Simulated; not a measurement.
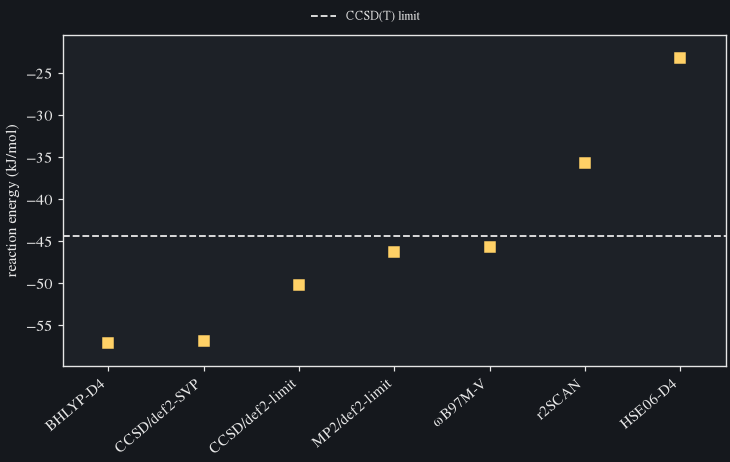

Electronic reaction energy of BSi₂H₆Cl (B[SiH2][SiH2]Cl) + SiNH₄F (N[SiH2]F) → BSi₂NH₇F (B[SiH2]N[SiH2]F) + SiH₃Cl ([SiH3]Cl) (SMILES in brackets) at several levels (functionals in def2-TZVPP unless a basis is named), isolated molecules at PBE0-D4 triple-zeta geometries, minima by their frequencies, no zero-point or thermal terms. The line is frozen-core CCSD(T) at the basis limit (MP2 extrapolated from triple and quadruple zeta, plus CCSD(T) less MP2 in a smaller set). No dispersion term is added to r2SCAN. The distance of CCSD/def2-SVP to the limit includes basis error.

**What do zero-point energy and temperature add?**

Zero-point change −4.6 kJ/mol; at 298.15 K and 1 bar the CCSD(T) limit plus thermal terms gives an enthalpy of reaction of −50.1 and a free energy of −44.0 kJ/mol (harmonic PBE0-D4 modes, ideal gas).

**Give the values.**

| level | kJ/mol | less CCSD(T) limit |
| --- | --- | --- |
| BHLYP-D4 | −57.1 | −12.7 |
| CCSD/def2-SVP | −56.9 | −12.5 |
| CCSD/def2-limit | −50.2 | −5.9 |
| MP2/def2-limit | −46.3 | −2.0 |
| ωB97M-V | −45.7 | −1.3 |
| r2SCAN | −35.7 | 8.6 |
| HSE06-D4 | −23.3 | 21.1 |
| CCSD(T) limit | −44.4 | 0.0 |

Caveats: one conformer of each flexible molecule.
